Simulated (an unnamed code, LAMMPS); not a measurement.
# Molecular dynamics of a frame of liquid 68SiO2-14MgO-18Li2O (mol %) from 2000 K, run at 400 K (160 atoms), part 3 of 3

Wanted: a short trajectory of a frame of liquid 68SiO2-14MgO-18Li2O (mol %) from 2000 K, run at 400 K (160 atoms) with its pair distributions.

unnamed code; Kohn-Sham DFT, r2SCAN, PAW (set soft_2), plane waves.

The cell: 38 Si, 8 Mg, 20 Li and 94 O. The starting topology of bonds comes from the classical model. The cell was made at 2000 K but the dynamics is set to 400 K: the trajectory isn't one at 2000 K. Only the Γ point is sampled, in a cell whose shortest periodic width is 13 Å.

So far, density (g/cm³): step 4 (distances and neighbours late in the run) 2.33.

## (5) Single point at the last frame

The last frame is solved once more, with the analyses that the dynamics left out.

File input.yaml:

```yaml
crystal:
  lattice:
    - [12.7388, 0.0, 0.0]
    - [0.0, 12.7388, 0.0]
    - [0.0, 0.0, 12.7388]
  atoms:
    - { symbol: Si, position: [0.86326, 0.2767, 0.73478] }
    - { symbol: Si, position: [0.71898, 0.68043, 0.74749] }
    - { symbol: Si, position: [0.18153, 0.84785, 0.85078] }
    - { symbol: Si, position: [0.47861, 0.99207, 0.30797] }
    - { symbol: Si, position: [0.39075, 0.24981, 0.65242] }
    - { symbol: Si, position: [0.83899, 0.90147, 0.8846] }
    - { symbol: Si, position: [0.60251, 0.77233, 0.49591] }
    - { symbol: Si, position: [0.54681, 0.2445, 0.82197] }
    - { symbol: Si, position: [0.72209, 0.07325, 0.79232] }
    - { symbol: Si, position: [0.09591, 0.51632, 0.152] }
    - { symbol: Si, position: [0.40413, 0.86131, 0.75325] }
    - { symbol: Si, position: [0.17353, 0.23624, 0.35776] }
    - { symbol: Si, position: [0.88783, 0.61545, 0.91333] }
    - { symbol: Si, position: [0.86844, 0.03755, 0.39039] }
    - { symbol: Si, position: [0.14687, 0.07304, 0.16412] }
    - { symbol: Si, position: [0.58701, 0.2301, 0.49886] }
    - { symbol: Si, position: [0.9657, 0.65571, 0.31006] }
    - { symbol: Si, position: [0.03952, 0.04889, 0.96875] }
    - { symbol: Si, position: [0.37445, 0.04664, 0.10836] }
    - { symbol: Si, position: [0.65953, 0.43062, 0.70302] }
    - { symbol: Si, position: [0.3431, 0.46519, 0.12764] }
    - { symbol: Si, position: [0.45906, 0.26796, 0.0499] }
    - { symbol: Si, position: [0.07113, 0.7152, 0.01814] }
    - { symbol: Si, position: [0.83595, 0.26112, 0.50024] }
    - { symbol: Si, position: [0.70594, 0.50464, 0.04995] }
    - { symbol: Si, position: [0.54921, 0.52809, 0.53576] }
    - { symbol: Si, position: [0.01305, 0.90337, 0.68078] }
    - { symbol: Si, position: [0.47514, 0.60241, 0.96212] }
    - { symbol: Si, position: [0.58013, 0.77909, 0.26923] }
    - { symbol: Si, position: [0.57928, 0.21735, 0.27295] }
    - { symbol: Si, position: [0.16255, 0.44307, 0.44964] }
    - { symbol: Si, position: [0.15562, 0.21525, 0.83753] }
    [... 122 atom lines left out ...]
    - { symbol: O, position: [0.8105, 0.16622, 0.78888] }
    - { symbol: O, position: [0.57973, 0.3539, 0.77652] }
    - { symbol: O, position: [0.6679, 0.08261, 0.12006] }
    - { symbol: O, position: [0.7393, 0.98109, 0.86784] }
    - { symbol: O, position: [0.14801, 0.94342, 0.94727] }
    - { symbol: O, position: [0.76605, 0.36754, 0.73703] }
kpoints:
  mp_grid: { grid: [1, 1, 1] }
hamiltonian:
  xc: r2scan
scf:
  occupations: { method: gaussian, width: 0.05 }
output:
  forces: true
  stress: true
  populations: true
  dos:
    method: { smearing: { sigma: 0.08 } }
    de: 0.1
    projected: { site_lists: { Li: [Li], Mg: [Mg], O: [O], Si: [Si] } }
  eigenvalues: true
  write_density: true
  write_potential: true
  volumetric_format: npy
```

The run is started by

```console
$ dft run input.yaml --threads 4 --pin off --max-ram 8192MiB --backend cpu --events-out ev --progress --plain --runs-dir out
```

Numbers of over 12 decimals in the logs are rounded to 6 here.

Output:

```text
[...]
Crystal: 160 atoms, lattice volume = 2067.215 Å³
Basis set: ecut = 500 eV, 52515 PW (Γ), exchange–correlation on 384×384×384 points (64 copies of the dense FFT grid, shifted against one another)
Bands: 588, of which v1, the nominal top of the filled ones, is band 428 counted from 1 (427 counted from 0)
Symmetry: 1 space group operations
[...]
k-points: 1
[...]
SCF iter   1: F=—  HF=-97408.033138 eV  |F-HF|=—  |Δ(HF+E_count)|=         —  Δρ=8.13e-3  dr2=1.64e0  dr2_τ=1.05e1  ethr=1.77e-3  ⟨swp⟩=5.0  Hψ=2433  notcnv=0  defer=147
[...]
SCF iter  10: F=-97411.812929 eV  HF=-97411.812929 eV  |F-HF|=8.59e-9  |Δ(HF+E_count)|=   1.19e-7  Δρ=2.00e-6  dr2=8.00e-8  dr2_τ=9.79e-9  ethr=1.17e-11  ⟨swp⟩=20.0  Hψ=5413  notcnv=0
SCF 1 converged in 10 iterations: F = -97411.812929 eV  dr2 = 8.00e-8
[...]
SCF converged after 10 iterations
Free energy (F): -97411.812929 eV
[...]
Internal energy: -97411.812929 eV  (E = F + TS)
E sigma→0 (E₀):  -97411.812929 eV
Fermi energy:    5.100326 eV
[...]
--- Forces (eV/Å), atoms counted from 1 ---
  atom   1  Si    -0.47474669    -1.47065723     1.73223260
  atom   2  Si    -1.06940474    -5.71609039     5.52788179
  atom   3  Si    -1.03258045     2.49589218     3.23496647
  atom   4  Si    -1.60574998     1.87386604     1.20583807
  atom   5  Si    -2.30368059    -3.36971745     4.42472514
  atom   6  Si     3.97233139    -0.01999757     0.96006531
  atom   7  Si    -1.48596946    -3.69796748     2.69746808
  atom   8  Si     0.38197391    -2.73434644     1.06866278
  atom   9  Si    -0.71885816     4.77549291    -2.06218250
  atom  10  Si     0.84307430    -0.43731748    -1.06053716
  atom  11  Si     3.14560890    -1.12121049     1.17534530
  atom  12  Si     3.65617398     4.04661570    -2.24132109
  atom  13  Si    -1.16630014     0.28024537     1.48843208
  atom  14  Si    -0.82376374     2.11089112     4.48535226
[...]
atom 159  O     -1.35960134     0.35501360    -2.59868913
  atom 160  O      1.27392916    -0.68122496    -2.05165375
  max |Σ_I F_I| component: 4.49e-4 eV/Å
--- Stress (GPa, compression-positive) ---
       -5.171455      -1.110401       1.510985
       -1.110404      -5.179224      -0.355808
        1.510983      -0.355808      -1.741336
  P = ⅓ Tr σ = -4.0307 GPa (-40.307 kbar)
--- Band table (eV) ---
[...]
--- Löwdin populations: 160 sites ---
  site symbol       q [e]
     0     Si      2.2992
     1     Si      2.2864
     2     Si      2.3191
[...]
159      O      6.8528
  spilling = 0.012255 (of n_electrons = 856.000000)
```

Elapsed: 55 s, on 4 threads of AMD EPYC 9R45, shared host; peak memory 6.2 GiB.

Numbers from this run:

```
free energy                                      : -97411.8129 eV
free energy per atom                             : -608.8238 eV/atom
SCF cycles                                       : 10
pressure                                         : -4.031 GPa
r.m.s. force component                           : 1.865 eV/Å
longest force                                    : 11.3 eV/Å
Fermi energy                                     : 5.1 eV
gap (highest filled to lowest empty level) : 2.716 eV
spilling of the projection                       : 0.01226
```

Length of the force by element:

| element | coordination | atoms | mean length of the force (eV/Å) | spread | least | most |
| --- | --- | --- | --- | --- | --- | --- |
| Li | all | 20 | 0.734 | 0.270 | 0.220 | 1.31 |
| Mg | all | 8 | 1.50 | 0.694 | 0.686 | 3.02 |
| O | all | 94 | 2.54 | 1.62 | 0.363 | 11.3 |
| Si | all | 38 | 4.07 | 2.04 | 0.642 | 10.5 |

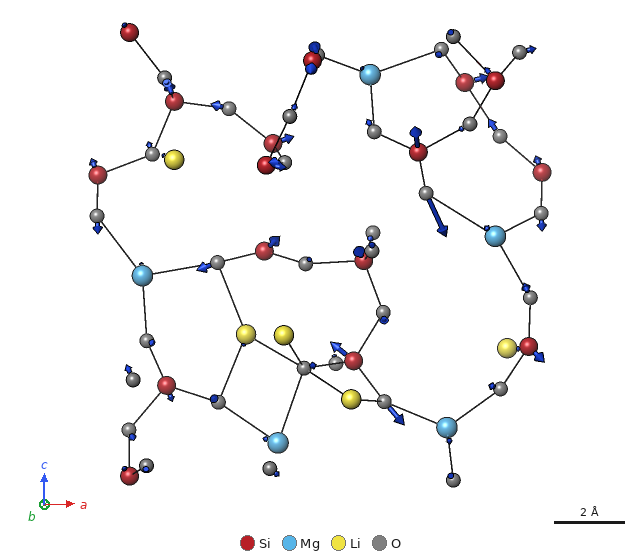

Forces as arrows; the longest in the cell is 11.3 eV/Å. Drawn is a slice 4 Å thick, seen along the normal of the ac plane. Bonds to atoms that aren't drawn are left out.

Löwdin charges by element (they lack the spilled electrons, 0.066 e an atom on average):

| element | coordination | atoms | mean charge (e) | spread | least | most |
| --- | --- | --- | --- | --- | --- | --- |
| Li | all | 20 | 0.805 | 0.0151 | 0.774 | 0.834 |
| Mg | all | 8 | 1.65 | 0.0137 | 1.62 | 1.67 |
| O | all | 94 | -0.903 | 0.102 | -1.14 | -0.769 |
| Si | all | 38 | 1.74 | 0.0605 | 1.60 | 1.85 |

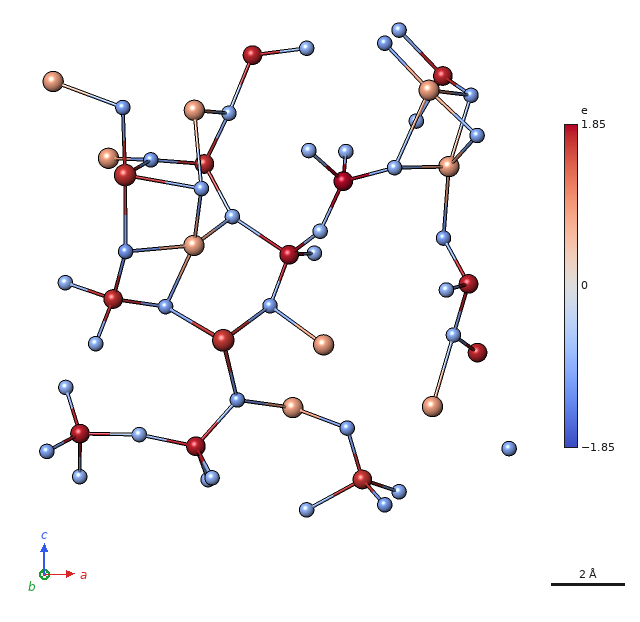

Atoms coloured by Löwdin charge. Drawn is a slice 4 Å thick, seen along the normal of the ac plane. Bonds to atoms that aren't drawn are left out.

States in the cell by windows of 1 eV, zero at the Fermi level; the larger projections on atomic orbitals stand beside the total:

| from (eV) | to (eV) | total | O p | Si p |
| --- | --- | --- | --- | --- |
| -14 | -13 | 1.7 | 1.1 | 0.1 |
| -13 | -12 | 8.7 | 6.0 | 0.5 |
| -12 | -11 | 13.4 | 9.2 | 0.9 |
| -11 | -10 | 22.9 | 16.1 | 2.4 |
| -10 | -9 | 28.3 | 20.8 | 4.1 |
| -9 | -8 | 35.4 | 27.0 | 5.9 |
| -8 | -7 | 51.4 | 41.3 | 5.9 |
| -7 | -6 | 76.3 | 64.6 | 5.9 |
| -6 | -5 | 90.6 | 81.2 | 4.1 |
| -5 | -4 | 98.9 | 91.8 | 2.7 |
| -4 | -3 | 87.6 | 82.9 | 1.7 |
| -3 | -2 | 38.1 | 36.2 | 0.7 |
| -2 | -1 | 10.8 | 10.3 | 0.2 |
| -1 | 1 | 0.0 | 0.0 | 0.0 |
| 1 | 2 | 2.0 | 0.1 | 0.1 |
| 2 | 3 | 11.3 | 1.6 | 1.5 |
| 3 | 4 | 23.6 | 2.8 | 4.8 |
| 4 | 5 | 29.0 | 3.4 | 7.6 |

The curve was stored every 0.10 eV, coarse against its broadening of 0.08 eV, so these counts are rough.

Between -26 and -14 eV lie 188 more states.

The stored curve holds about 752 of the 856 electrons; the rest, give or take the few that broadening carries across the Fermi level, lie in deeper levels below its range.

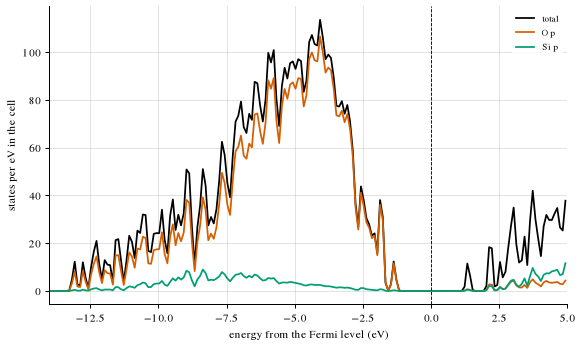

Total and projected density of states, with the broadening of the input.

The levels nearest the highest filled one (over half full), pooled over k-points and spins:

| level less the highest filled one (eV) | occupation |
| --- | --- |
| -0.682 | 2 |
| -0.522 | 2 |
| -0.486 | 2 |
| -0.450 | 2 |
| -0.431 | 2 |
| 0 | 2 |
| 2.72 | 0 |
| 3.52 | 0 |
| 3.56 | 0 |
| 3.91 | 0 |
| 4.15 | 0 |
| 4.26 | 0 |

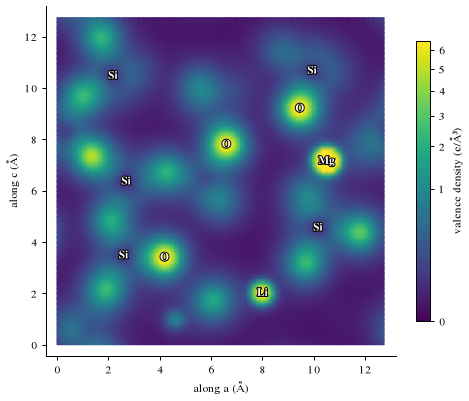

Valence density in the ac plane at fractional y = 0.230, with atoms of Si and Mg and Li and O within 0.2 Å of it. It is the smooth field of the valence electrons, not physical close to the nuclei. The map starts off the cell's origin, so that atoms lie inside it. The colour scale is stretched toward low values.

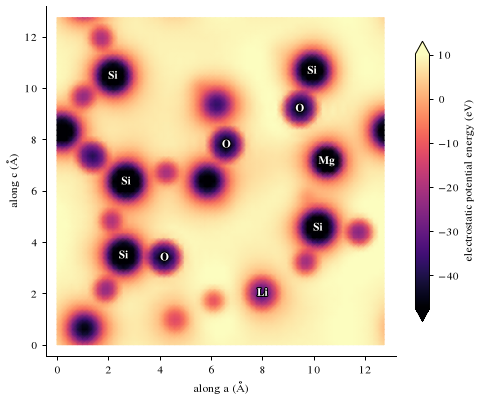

Electrostatic potential energy in the ac plane at fractional y = 0.230, with atoms of Si and Mg and Li and O within 0.2 Å of it. With pseudopotentials it is smooth inside the atoms' cores, unlike the true potential. The map starts off the cell's origin, so that atoms lie inside it.

Mean Löwdin charges: Li +0.81, Mg +1.65, O -0.90, Si +1.74 e (they miss 1.2 % of the electrons, so they add up to more than the cell's charge).

The surroundings of O136, whose charge lies farthest from its element's mean, nearest first, numbered as they follow in the input and with coordinates relative to it.

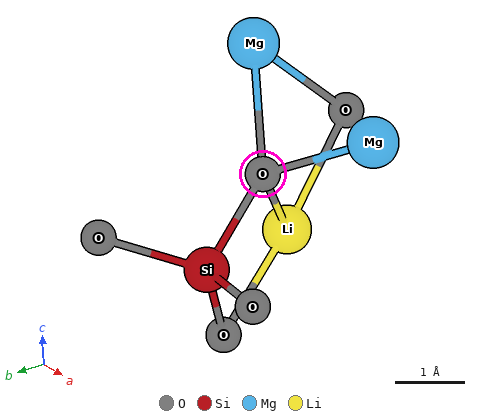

The atoms of the table, within 2.7 Å (arrows a, b, c point along x, y, z); some may hide others; the central atom is ringed.

| atom | x | y | z | distance (Å) | bonds | Löwdin charge (e) | Fx | Fy | Fz (eV/Å) |
| --- | --- | --- | --- | --- | --- | --- | --- | --- | --- |
| O136 | 0.00 | 0.00 | 0.00 | 0.00 | 4 | -1.14 | -0.29 | 1.91 | 0.13 |
| Si31 | -0.28 | 0.87 | -1.38 | 1.66 | 4 | 1.69 | 1.32 | 0.09 | -0.39 |
| Mg44 | 0.20 | -1.79 | 0.04 | 1.80 | 4 | 1.65 | 0.17 | -1.69 | 2.50 |
| Mg39 | -0.01 | 0.04 | 2.11 | 2.11 | 5 | 1.66 | 0.35 | 0.96 | -0.50 |
| Li64 | 1.94 | 0.86 | 0.08 | 2.12 | 4 | 0.77 | -0.60 | 1.00 | 0.61 |
| O135 | 1.21 | 1.58 | -1.66 | 2.59 | 4 | -1.02 | -0.95 | -1.36 | -0.12 |
| O125 | -1.53 | 1.91 | -1.02 | 2.65 | 2 | -0.81 | -0.43 | -2.10 | -0.21 |
| O150 | -0.84 | -0.24 | -2.52 | 2.66 | 2 | -0.83 | -0.09 | 0.65 | 1.22 |
| O117 | 2.08 | -0.18 | 1.74 | 2.72 | 4 | -1.00 | -0.61 | -1.43 | -0.52 |

The column of bonds counts only the pairs O-Si within 2.16 Å, O-Li within 2.33 Å, O-Mg within 2.73 Å; other neighbours, such as metal atoms beside each other in a compound, aren't counted, and periodic images can show an atom twice.

## (6) What came out

| Item | Value |
| --- | --- |
| mean temperature, second half | 1547 K |
| temperature swing, second half | 63.63 K |
| slope of the conserved energy against time, by least squares | -2.404 meV/atom/ps |
| free energy per atom | -608.8238 eV/atom |
| pressure | -4.031 GPa |
| r.m.s. force component | 1.865 eV/Å |
| gap (highest filled to lowest empty level) | 2.716 eV |
| wall time of the 2 DFT runs | 18 min |

Over the second half of 41 fs the temperature averages 1547 K, rising from about 1452 to 1613 K (means over the first and last quarter of that half). The conserved energy stays within 0.99 meV/atom, peak to peak. The mean temperature of 1547 K lies well off the 400 K of the input: without a thermostat, the energy that the start releases heats the cell. The run spans 0.04 ps, too short for its means to be equilibrium values. 62 % of the oxygens bridge two formers (Si) and 38 % are non-bridging. Between filled and empty levels lie 2.72 eV (at Γ alone); a semilocal functional tends to put such gaps too low. In a disordered cell it changes from sample to sample and from frame to frame.

Caveats: The stress is far from hydrostatic: its diagonal is -5.2, -5.2, -1.7 GPa, compression counted positive. The pressure of -4.0 GPa is that of one thermal frame at a volume set beforehand, without the kinetic term.

[Logs are printed without paths, hosts, clocks, repeated set-up lines and the standing remarks that a program may print on its own settings, such as how far it seeks lower states.]

[Hosts, paths, dates, database ids (printed as entryN), source tags and the programs' standing remarks are cut or masked in the printed files.]
